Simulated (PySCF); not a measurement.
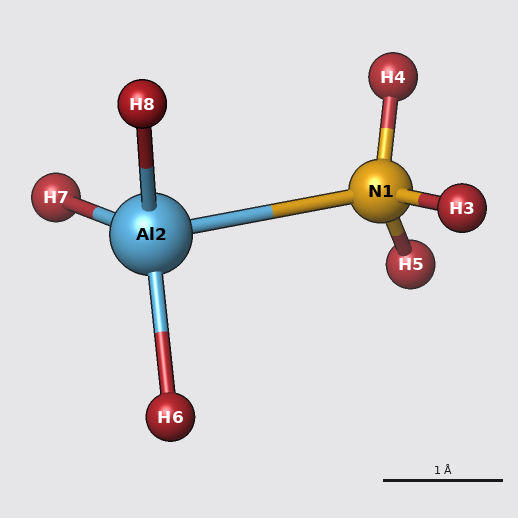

Orthographic view with a scale bar. The computed structure is the end point of a PBE0-D3(BJ)/def2-SVP optimisation. No frequency run is at hand to confirm it as a minimum.

Reconstruct the coordinates (Å) as seen: x to the right, y up, z towards the viewer, origin at the mean of the atomic positions.

```xyz
8
AlH6N
N    0.93   0.17  -0.32
Al  -1.01  -0.19   0.35
H    1.61   0.03   0.42
H    1.03   1.13  -0.65
H    1.18  -0.44  -1.09
H   -0.85  -1.73   0.78
H   -1.81   0.12  -1.01
H   -1.08   0.91   1.52
```

The PBE0-D3(BJ)/def2-SVP geometry optimisation behind this (8 atoms in its input) needed 5 s of wall time on one thread (processor not recorded).
